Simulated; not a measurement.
# Simulated STM of 2H-VSSe, 2 layers, AA

What would an STM show on 2H-VSSe, 2 layers, AA at several biases?

Calculated with an electronic-structure code; plane-wave DFT, LDA, built-in PAW, in the first sound run; inputs show where later runs differ.

**1. Starting point**

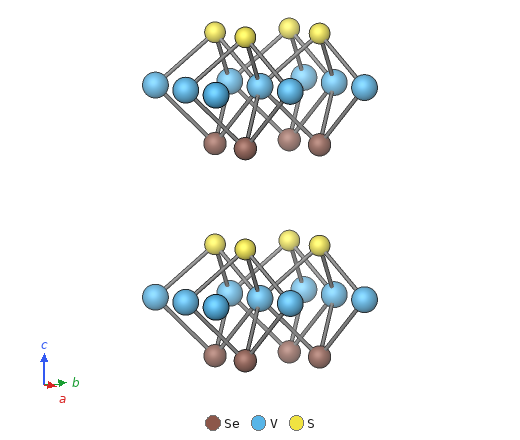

Start, viewed from the side, with the c axis up; selenium brown, vanadium blue, sulfur yellow. 2×2×1 cells are drawn. Bonds to atoms that aren't drawn are left out. Some periodic images of atoms are drawn too.

The cell holds 6 atoms: 2 Se, 2 V and 2 S. Its edges and angles: a = 3.250 Å, b = 3.250 Å, c = 50.582 Å, α = 90.0°, β = 90.0°, γ = 120.0°. Vacuum lies along c.

**2. Relaxation**

The starting cell is a guess, so the in-plane lattice and the atoms are relaxed first, with the slab cut off from its images along the normal.

Input file input.yaml:

```yaml
crystal:
  lattice:
    - [3.25, 0.0, 0.0]
    - [-1.625, 2.8145825623, 0.0]
    - [0.0, 0.0, 50.5821855772]
  atoms:
    - { symbol: Se, position: [0.3333333333, 0.6666666667, 0.403304044] }
    - { symbol: V, position: [0.0, 0.0, 0.4387993843], spin: 1.0 }
    - { symbol: S, position: [0.3333333333, 0.6666666667, 0.4698510457] }
    - { symbol: Se, position: [0.3333333333, 0.6666666667, 0.5301489543] }
    - { symbol: V, position: [0.0, 0.0, 0.5656442945], spin: 1.0 }
    - { symbol: S, position: [0.3333333333, 0.6666666667, 0.596695956] }
  periodic: [true, true, false]
magnetization:
  spin_polarized: true
kpoints:
  mp_grid: { grid: [10, 10, 1] }
hamiltonian:
  xc: lda
scf:
  occupations: { method: fermi_dirac, width: 0.05 }
  convergence: { dr2_threshold: 1.0e-09 }
relax:
  f_tol: 0.015
  max_steps: 90
  cell: {}
output:
  write_potential: true
  write_density: true
  volumetric_format: npy
```

Command:

```console
> dft run input.yaml --threads 4 --pin off --max-ram 6144MiB --backend cpu --events-out ev --progress --plain --runs-dir out
```

Numbers of over 12 decimals in the logs are rounded to 6 here.

The program printed:

```text
Warning: relax.cell: scf.convergence.dr2_threshold = 1e-9 eV is looser than the 1.53321375508e-10 eV advised for a relaxation that steers and ends on the stress (1e-10 eV for each atom of the cell: 6, times the square of relax.cell.stress_2d_tol = 0.05 N/m over 19.8 Å (the atoms' height at the walk's start and 5 Å past either face), 2.528e-2 GPa, over a crystal's default 0.05). What an SCF threshold leaves in a stress goes as its square root, and in the free energy as the threshold itself, and one threshold admits the most on a small cell: [figures from the program's tests cut] Set scf.convergence.dr2_threshold to 1.53321375508e-10 eV or tighter. [rest of the remark cut]
Engine: dft, x86_64-unknown-linux-gnu
Pseudopotentials: kind: paw
Pseudopotential: Se, paw, valence charge 16, recommended cutoff 420 eV (normal), Se.paw
Pseudopotential: V, paw, valence charge 13, recommended cutoff 420 eV (normal), V.paw
Pseudopotential: S, paw, valence charge 6, recommended cutoff 420 eV (normal), S.paw
Functional definition: SPW92
  exchange = slater_x
  correlation = pw_c
Crystal: 6 atoms, lattice volume = 462.695 Å³
Basis set: ecut = 420 eV, 9229 PW (Γ)
Bands: 44, of which v1, the nominal top of the filled ones, is band 35 counted from 1 (34 counted from 0)
Symmetry: 6 space group operations
Space group: P3m1 (ITA 156), of the structure as read, at distance tolerance 7.7e-5 Å
Magnetic group: BNS 156.49 (UNI 1279), of the structure as read, at distance tolerance 7.7e-5 Å
k-points: 14 of 100 (time reversal used)
Non-local potential: Se, projectors of the file, l = 0: 2, l = 1: 2, l = 2: 3, l = 3: 1
Non-local potential: V, projectors of the file, l = 0: 3, l = 1: 2, l = 2: 3, l = 3: 1
Non-local potential: S, projectors of the file, l = 0: 2, l = 1: 2, l = 2: 2
PAW form: soft (Blöchl's): semilocal exchange-correlation on the pseudo side does not see the compensation charge
PAW frozen core: Se, regenerated for the run's functional, and the local potential with it (the file was generated under x = pbe(κ = 0.804, μ = 0.219515), c = pbe(β = 0.066725))
PAW frozen core: V, regenerated for the run's functional, and the local potential with it (the file was generated under x = pbe(κ = 0.804, μ = 0.219515), c = pbe(β = 0.066725))
PAW frozen core: S, regenerated for the run's functional, and the local potential with it (the file was generated under x = pbe(κ = 0.804, μ = 0.219515), c = pbe(β = 0.066725))
PAW one-centre angular grid: Se, 590 points (default); XC on 64 Gauss nodes
PAW one-centre angular grid: V, 590 points (default); XC on 64 Gauss nodes
PAW one-centre angular grid: S, 110 points (default); XC on 64 Gauss nodes
Initial density: superposition of atomic densities (neutral atoms: chi_scale 0, normalization atom)
Starting moments: Σ|m| = 2 μB on 2 of 6 sites
Initial wavefunctions: pseudopotential atomic-orbital guess
Functional: x = slater, c = lda
SCF iter   1: F=—  HF=-18231.959521 eV  |F-HF|=—  |Δ(HF+E_count)|=         —  Δρ=1.60e-2 (↑1.60e-2 ↓1.19e-2)  dr2=4.67e0  dr2_m=7.17e-2  M=1.603 μB ∫|m|=1.953 μB  β_m=0.30  ethr=3.10e-3  ⟨swp⟩=15.5  Hψ=7589  notcnv=0
Mixer restart at iter 1: flushing history
preconditioner: auto → LDOS  [metal: Δε(μ)=0.053 eV  Ē_g=7.237 eV  σ=0.050 eV  W_gap=0.24  n_scr=32 (ndim 8)  ℏωp=10.1 eV  f_vac=0.730  D(μ)=2.52/eV (n_scr^D=14)]
spin=Collinear: LDOS preconditioning applied to the charge; magnetization (m = ρ↑ − ρ↓) channel mixes plain (no charge-response kernel on spin).
SCF iter   2: F=—  HF=-18230.489362 eV  |F-HF|=—  |Δ(HF+E_count)|=    1.47e0  Δρ=8.11e-3 (↑8.11e-3 ↓6.61e-3)  dr2=9.35e-1  dr2_m=2.64e-2  M=1.634 μB ∫|m|=1.999 μB  β_m=0.40  ethr=3.10e-3  ⟨swp⟩=2.8  Hψ=2143  notcnv=0  defer=70
SCF iter   3: F=—  HF=-18230.240936 eV  |F-HF|=—  |Δ(HF+E_count)|=   2.48e-1  Δρ=2.86e-3 (↑2.42e-3 ↓2.86e-3)  dr2=1.02e-1  dr2_m=4.94e-3  M=1.647 μB ∫|m|=2.024 μB  β_m=0.56  ethr=1.34e-3  ⟨swp⟩=3.5  Hψ=2678  notcnv=0  defer=70
SCF iter   4: F=—  HF=-18230.305152 eV  |F-HF|=—  |Δ(HF+E_count)|=         —  Δρ=2.13e-3 (↑2.13e-3 ↓1.30e-3)  dr2=3.50e-2  dr2_m=8.15e-3  M=1.578 μB ∫|m|=1.907 μB  β_m=0.56  ethr=1.46e-4  ⟨swp⟩=3.3  Hψ=2343  notcnv=0  defer=70
SCF iter   5: F=—  HF=-18230.309073 eV  |F-HF|=—  |Δ(HF+E_count)|=   3.92e-3  Δρ=5.69e-4 (↑5.69e-4 ↓4.85e-4)  dr2=9.69e-4  dr2_m=7.58e-4  M=1.607 μB ∫|m|=1.950 μB  β_m=0.65  ethr=5.00e-5  ⟨swp⟩=2.3  Hψ=1864  notcnv=0  defer=69
SCF iter   6: F=—  HF=-18230.309989 eV  |F-HF|=—  |Δ(HF+E_count)|=   9.16e-4  Δρ=2.61e-4 (↑2.61e-4 ↓2.47e-4)  dr2=4.85e-4  dr2_m=2.02e-4  M=1.615 μB ∫|m|=1.962 μB  β_m=0.81  ethr=1.38e-6  ⟨swp⟩=2.9  Hψ=2534  notcnv=0  defer=69
SCF iter   7: F=—  HF=-18230.310087 eV  |F-HF|=—  |Δ(HF+E_count)|=   9.83e-5  Δρ=7.19e-5 (↑6.55e-5 ↓7.19e-5)  dr2=1.39e-4  dr2_m=1.22e-5  M=1.615 μB ∫|m|=1.962 μB  β_m=0.79  ethr=6.93e-7  ⟨swp⟩=2.9  Hψ=1995  notcnv=0  defer=69
SCF iter   8: F=—  HF=-18230.310074 eV  |F-HF|=—  |Δ(HF+E_count)|=   1.27e-5  Δρ=4.10e-5 (↑4.10e-5 ↓2.04e-5)  dr2=4.74e-5  dr2_m=1.79e-6  M=1.615 μB ∫|m|=1.961 μB  β_m=0.78  ethr=1.99e-7  ⟨swp⟩=2.9  Hψ=1969  notcnv=0  defer=69
SCF iter   9: F=—  HF=-18230.310075 eV  |F-HF|=—  |Δ(HF+E_count)|=   2.99e-7  Δρ=1.12e-5 (↑1.04e-5 ↓1.12e-5)  dr2=2.04e-6  dr2_m=3.45e-7  M=1.615 μB ∫|m|=1.962 μB  β_m=0.77  ethr=6.77e-8  ⟨swp⟩=2.8  Hψ=1846  notcnv=0  defer=66
SCF iter  10: F=—  HF=-18231.469229 eV  |F-HF|=—  |Δ(HF+E_count)|=         —  Δρ=2.61e-2 (↑2.61e-2 ↓2.58e-2)  dr2=1.13e-2  dr2_m=2.86e0  M=-0.258 μB ∫|m|=2.229 μB  β_m=1.00  ethr=2.91e-9  ⟨swp⟩=3.2  Hψ=2327  notcnv=0  defer=66
Mixer restart at iter 10: flushing history
SCF iter  11: F=—  HF=-18230.321010 eV  |F-HF|=—  |Δ(HF+E_count)|=         —  Δρ=2.57e-3 (↑2.57e-3 ↓1.89e-3)  dr2=2.81e-2  dr2_m=2.08e-2  M=-0.144 μB ∫|m|=2.007 μB  β_m=0.77  ethr=7.14e-5  ⟨swp⟩=3.9  Hψ=2677  notcnv=0  defer=66
SCF iter  12: F=—  HF=-18230.311913 eV  |F-HF|=—  |Δ(HF+E_count)|=   9.10e-3  Δρ=8.11e-4 (↑6.28e-4 ↓8.11e-4)  dr2=7.98e-4  dr2_m=2.15e-3  M=-0.145 μB ∫|m|=1.990 μB  β_m=0.88  ethr=4.01e-5  ⟨swp⟩=3.2  Hψ=1857  notcnv=0  defer=49
SCF iter  13: F=—  HF=-18230.311429 eV  |F-HF|=—  |Δ(HF+E_count)|=   4.84e-4  Δρ=2.42e-4 (↑2.42e-4 ↓2.34e-4)  dr2=1.64e-3  dr2_m=7.40e-6  M=-0.151 μB ∫|m|=1.992 μB  β_m=0.73  ethr=1.14e-6  ⟨swp⟩=3.4  Hψ=2818  notcnv=0  defer=49
SCF iter  14: F=—  HF=-18230.311183 eV  |F-HF|=—  |Δ(HF+E_count)|=   2.45e-4  Δρ=4.84e-5 (↑4.84e-5 ↓4.80e-5)  dr2=1.95e-5  dr2_m=8.50e-6  M=-0.148 μB ∫|m|=1.983 μB  β_m=0.70  ethr=1.14e-6  ⟨swp⟩=2.9  Hψ=2599  notcnv=0  defer=49
[...]
relax step   5: F+E_penalty+E_count = -18231.39852405 eV  Δ(F+E_penalty+E_count) = -2.675e-3 eV  max|allowed force component| = 3.880e-2 eV/Å  Δτ_max = 0.0499 Å  P = +0.057 N/m  Ω = 439.376 Å³  energy of the carried Pulay correction = +1.317e-3 eV  fix = [c, alpha, beta]  reactions: c +0.000 N/m  (15 SCF iters, accepted)
[...]
relax step   6: F+E_penalty+E_count = -18231.39859590 eV  Δ(F+E_penalty+E_count) = -7.185e-5 eV  max|allowed force component| = 8.123e-3 eV/Å  Δτ_max = 0.0093 Å  P = +0.014 N/m  Ω = 439.639 Å³  energy of the carried Pulay correction = +1.302e-3 eV  fix = [c, alpha, beta]  reactions: c +0.000 N/m  (11 SCF iters, accepted)
Initial wavefunctions: pseudopotential atomic-orbital guess (no wavefunctions were taken with the density)
iter 1 solved again at ethr=7.38e-8 eV; its pass at ethr=3.10e-3 eV (dr2=5.17e-5 eV) is discarded
SCF iter   1: F=—  HF=-18231.397645 eV  |F-HF|=—  |Δ(HF+E_count)|=         —  Δρ=1.36e-5 (↑1.35e-5 ↓1.36e-5)  dr2=2.37e-6  dr2_m=2.42e-9  M=-0.033 μB ∫|m|=0.738 μB  β_m=0.65  ethr=7.38e-8  ⟨swp⟩=6.6  Hψ=13629  notcnv=0
preconditioner: auto → LDOS  [metal: Δε(μ)=0.072 eV  Ē_g=7.422 eV  σ=0.050 eV  W_gap=0.34  n_scr=26 (ndim 8)  ℏωp=10.3 eV  f_vac=0.739  D(μ)=5.76/eV (n_scr^D=24)]
spin=Collinear: LDOS preconditioning applied to the charge; magnetization (m = ρ↑ − ρ↓) channel mixes plain (no charge-response kernel on spin).
SCF iter   2: F=—  HF=-18231.397541 eV  |F-HF|=—  |Δ(HF+E_count)|=   1.04e-4  Δρ=6.84e-6 (↑6.78e-6 ↓6.84e-6)  dr2=7.90e-7  dr2_m=6.58e-10  M=-0.033 μB ∫|m|=0.738 μB  β_m=0.51  ethr=3.39e-9  ⟨swp⟩=2.6  Hψ=2489  notcnv=0
SCF iter   3: F=—  HF=-18231.397541 eV  |F-HF|=—  |Δ(HF+E_count)|=   1.20e-7  Δρ=2.36e-6 (↑2.34e-6 ↓2.36e-6)  dr2=8.80e-8  dr2_m=1.02e-10  M=-0.033 μB ∫|m|=0.738 μB  β_m=0.58  ethr=1.13e-9  ⟨swp⟩=2.0  Hψ=1583  notcnv=0
SCF iter   4: F=—  HF=-18231.397541 eV  |F-HF|=—  |Δ(HF+E_count)|=   1.47e-7  Δρ=6.63e-7 (↑6.52e-7 ↓6.63e-7)  dr2=8.97e-9  dr2_m=1.41e-10  M=-0.033 μB ∫|m|=0.738 μB  β_m=0.77  ethr=1.26e-10  ⟨swp⟩=2.5  Hψ=1971  notcnv=0
SCF iter   5: F=—  HF=-18231.397541 eV  |F-HF|=—  |Δ(HF+E_count)|=   5.73e-8  Δρ=1.56e-7 (↑1.56e-7 ↓1.23e-7)  dr2=2.54e-10  dr2_m=4.81e-11  M=-0.033 μB ∫|m|=0.738 μB  β_m=0.74  ethr=1.28e-11  ⟨swp⟩=3.2  Hψ=2330  notcnv=0
SCF iter   6: F=-18231.397541 eV  HF=-18231.397541 eV  |F-HF|=4.84e-10  |Δ(HF+E_count)|=  2.76e-10  Δρ=8.99e-8 (↑8.99e-8 ↓6.48e-8)  dr2=4.96e-10  dr2_m=2.30e-12  M=-0.033 μB ∫|m|=0.738 μB  ethr=1.00e-12  ⟨swp⟩=10.4  Hψ=9119  notcnv=0
the starting moments were not kept: 1 of 2 ended reversed and 1 kept their direction, counting a site from 0.1 of the cell's largest site moment. The largest reversed, site 4 (counted from 0, in the order of the report's site_moments_mub), started with +1.0 μB and closes at -2.7e-1 μB in its sphere. The net magnetisation is 3.2e-2 μB in size, at most 0.1 of the 2 μB that the starting moments add up to as vectors.
SCF 7 converged in 6 iterations: F = -18231.397541 eV  dr2 = 4.96e-10
relax step   7: F+E_penalty+E_count = -18231.39754095 eV  Δ(F+E_penalty+E_count) = +1.055e-3 eV  max|allowed force component| = 8.163e-3 eV/Å  Δτ_max = 0.0000 Å  P = -0.001 N/m  Ω = 439.639 Å³  fix = [c, alpha, beta]  reactions: c -0.000 N/m  stress off target by 1.44e-3 N/m on what of the cell is left free  SCF on the basis re-selected at this cell (its energy is not comparable with the rows above)  (6 SCF iters)
basis re-selected at this cell: Δ(F+E_penalty+E_count) = +1.055e-3 eV, ΔP = -0.016 N/m vs the last step (what re-selecting the basis moved, of the pressure what is left beyond the Pulay correction that the steps carried, after the strain that the cell walked since its last selection, with what the two solves' SCF thresholds leave and, on support functions, any second-order correction that the steps lacked; it is no m [...]
WARN: The output density's exchange-correlation potential varies sharply where the density is thin. Do not read a vacuum level from v_tot or v_xc, or from such a field of the output density. On a cell that repeats whose density bears no net charge and no dipole along the vacuum's axis use v_es (v_loc + v_h of the components); under efield.dipole_correction with no amplitude use v_es + v_field, which holds any externa [...]
SCF converged after 6 iterations
Magnetization: -0.0329 μB (34.9835 up, 35.0165 down)
Absolute magnetization: 0.7372 μB (∫|ρ↑−ρ↓|, with the PAW one-centre terms)
Spin contamination: 0.2145 ħ² per cell (⟨S²⟩ above its minimum at these occupations)
Per-site moments (μB) at R_I (Å): [(-0.00345855, 1.014512), (0.241528, 0.945819), (0.010089, 0.945819), (0.00464685, 1.011514), (-0.268051, 0.948609), (-0.00980057, 0.948609)]
Free energy (F): -18231.397541 eV
Harris-Foulkes:  -18231.397541 eV  (|F-HF|=4.84e-10)
Internal energy: -18231.350107 eV  (E = F + TS)
E sigma→0 (E₀):  -18231.373824 eV
Entropy (-TS):   -0.047434 eV (-7.906 meV/atom)
Fermi energy:    -5.839524 eV
--- Per-component energies (eV) ---
  E_band       = -2236.148429
  E_kinetic    = 1132.632987
  E_local      = -452096.178058  (includes V_loc(G=0)·N_el)
  E_nonlocal   = -1201.726046
  E_hartree    = 225308.453200
  E_xc         = -661.888085
  E_vxc        = -706.734749  (∫ρ·V_xc dr)
  E_paw        = -6914.600231  (= ΣΔE_a)
  E_vpaw       = 18.951269  (= ΣTr[D̂ρ^β])
  E_aug_tail   = -0.000695  (compensation charges beyond the density's cutoff)
  E_ewald      = 216196.523402
  E_core_change = 5.433419  (= ΣΔE_core)
  E_smearing   = -0.047434  (= −TS)
  E_closure    = -0.000000  (closes the sum)
  Σ components = -18231.397541   (vs F -18231.397541, Δ=0.00e0)
--- Forces (eV/Å), atoms counted from 1 ---
  atom   1  Se     0.00000000    -0.00000000    -0.00036232
  atom   2  V     -0.00000000     0.00000000     0.00087154
  atom   3  S      0.00000000    -0.00000000    -0.00243104
  atom   4  Se     0.00000000    -0.00000000    -0.00160900
  atom   5  V     -0.00000000     0.00000000     0.00800990
  atom   6  S      0.00000000    -0.00000000    -0.00539994
  max |Σ_I F_I| component: 9.21e-4 eV/Å
--- 2D stress c σ (N/m, compression-positive) ---
       -0.001441       0.000000      -0.000000
        0.000000      -0.001441      -0.000000
       -0.000000      -0.000000      -0.000000
  P = ½ c Tr σ = -0.0014 N/m
--- Band table (eV; the first three rows and the last of 28) ---
  k-point 0 ↑: bands = [... 31 lower, -6.4844, -6.3740, -6.3740, -5.4085, -5.0390, -2.9461, -2.9461, -2.8242, ... 5 higher]
  k-point 1 ↑: bands = [... 31 lower, -6.6291, -6.5294, -6.4815, -5.4321, -5.1476, -3.3188, -3.2590, -3.0675, ... 5 higher]
  k-point 2 ↑: bands = [... 31 lower, -6.8357, -6.7551, -6.6657, -5.7115, -5.5368, -4.0089, -3.8138, -3.3934, ... 5 higher]
  k-point 13 ↓: bands = [... 31 lower, -8.9145, -7.4968, -6.9617, -5.6837, -5.4576, -4.5419, -4.2826, -3.5396, ... 5 higher]
  the weakly bound empty levels are not read free of the cell's end (no_gap_told)
--- Relaxed structure (6 steps of the walk, 6 accepted, 1 SCFs on fresh bases) ---
  F+E_penalty+E_count = -18231.39754095 eV   max|allowed force component| = 8.163e-3 eV/Å   (the final SCF, on the basis selected at the relaxed cell)
  cell:  # Å, volume = 439.6390 Å³
    - [3.167991, 0.0, 0]
    - [-1.583996, 2.743561, 0]
    - [0, 0, 50.5821855772]
  atoms:
    - { symbol: Se, position: [0.333333, 0.666667, 0.406482] }
    - { symbol: V, position: [0, -3.700743415524895e-17, 0.438987] }
    - { symbol: S, position: [0.333333, 0.666667, 0.466324] }
    - { symbol: Se, position: [0.333333, 0.666667, 0.533504] }
    - { symbol: V, position: [0, -3.700743415524895e-17, 0.565794] }
    - { symbol: S, position: [0.333333, 0.666667, 0.593352] }
```

The job ended after 2.3 min (4 threads of Intel Xeon Platinum 8259CL at 2.50GHz (Skylake/Cascade Lake), shared host; peak memory 1.3 GiB; 8.8 min of CPU time).

Relaxation path:

| step | energy less that of the first step (eV) | largest force component (eV/Å) | volume (Å³) |
| --- | --- | --- | --- |
| 1 | 0.0000 | 2.7058 | 462.70 |
| 2 | -0.9873 | 0.8606 | 456.90 |
| 3 | -1.0779 | 0.3509 | 440.19 |
| 4 | -1.0847 | 0.1493 | 438.06 |
| 5 | -1.0873 | 0.0388 | 439.38 |
| 6 | -1.0874 | 0.0081 | 439.64 |
| 7* | -1.0864 | 0.0082 | 439.64 |

Relaxation steps marked * repeat the geometry before them on a plane-wave basis chosen anew for their cell, so energy and pressure can jump there.

The run keeps the 6 symmetry operations that it works with, so distortions that break them were not tested.

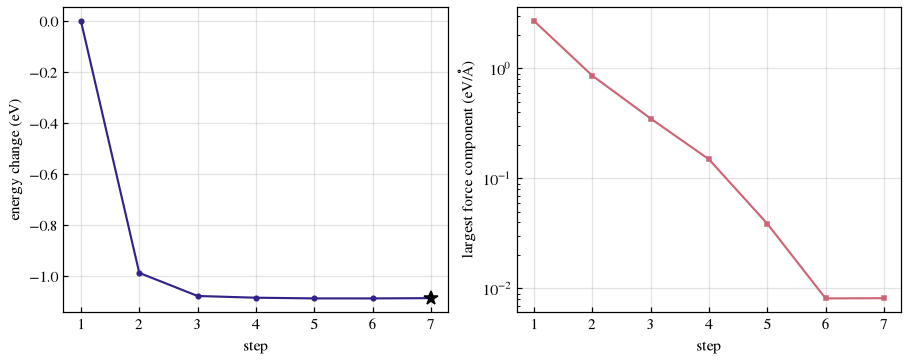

Energy and largest force along the relaxation. Stars mark steps on a basis chosen anew.

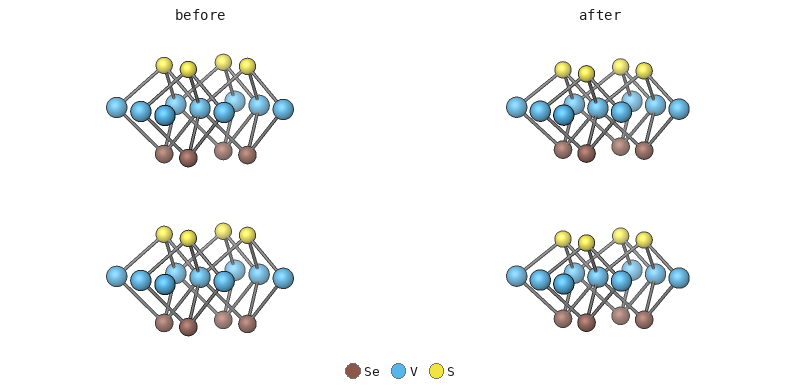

The structure before and after the relaxation, drawn at the same scale. Bonds to atoms that aren't drawn are left out.

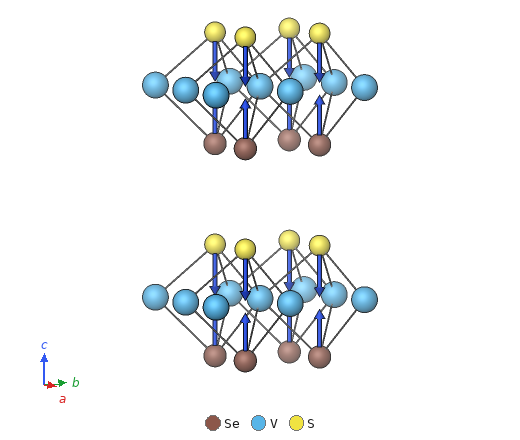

Displacements in the relaxation, exaggerated, measured against the changing cell; the longest in the cell stands for 0.18 Å. Bonds to atoms that aren't drawn are left out. 2×2×1 cells are drawn. Some periodic images of atoms are drawn too.

| cell as run | before | after | change |
| --- | --- | --- | --- |
| a (Å) | 3.250 | 3.168 | -2.5 % |
| b (Å) | 3.250 | 3.168 | -2.5 % |

The atoms that moved most (Å, along periodic axes as changes of fractional coordinates times the final cell, across vacuum about the mean position):

| atom | dx | dy | dz | length |
| --- | --- | --- | --- | --- |
| S3 | 0.000 | 0.000 | -0.178 | 0.178 |
| Se4 | 0.000 | 0.000 | 0.170 | 0.170 |
| S6 | 0.000 | 0.000 | -0.169 | 0.169 |
| Se1 | 0.000 | 0.000 | 0.161 | 0.161 |
| V2 | 0.000 | 0.000 | 0.010 | 0.010 |
| V5 | 0.000 | 0.000 | 0.008 | 0.008 |

The relaxed structure:

```xyz
6
Lattice="3.1680 0.0000 0.0000 -1.5840 2.7436 0.0000 0.0000 0.0000 50.5822" Properties=species:S:1:pos:R:3
Se    0.0000    1.8290   20.5608
V     0.0000    0.0000   22.2049
S     0.0000    1.8290   23.5877
Se    0.0000    1.8290   26.9858
V     0.0000    0.0000   28.6191
S     0.0000    1.8290   30.0130
```

This step gave:

| Property | Result |
| --- | --- |
| energy at zero smearing | -18231.3738 eV |
| total moment | -0.03294 μB |
| site moments | -0.003459, 0.2415, 0.01009, 0.004647, -0.2681, -0.009801 μB |

Site moment by atom:

| atom | site moment (μB) |
| --- | --- |
| Se1 | -0.003 |
| V2 | 0.242 |
| S3 | 0.010 |
| Se4 | 0.005 |
| V5 | -0.268 |
| S6 | -0.010 |

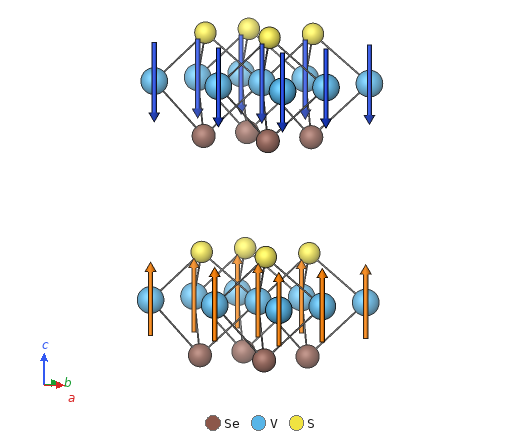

Site moment as arrows, the longest 0.268 μB. Up and down stand for the sign. Arrows give size and sign along the axis of quantisation, drawn up and down the page. The two directions have two colours. Bonds to atoms that aren't drawn are left out. 2×2×1 cells are drawn. Some periodic images of atoms are drawn too.

The lattice constant a goes from 3.250 to 3.168 Å.

(Part 1 of 4 ends here.)

[Logs are printed without paths, hosts, clocks, repeated set-up lines and the standing remarks that a program may print on its own settings, such as how far it seeks lower states.]

[Hosts, paths, dates, database ids (printed as entryN), source tags and the programs' standing remarks are cut or masked in the printed files.]
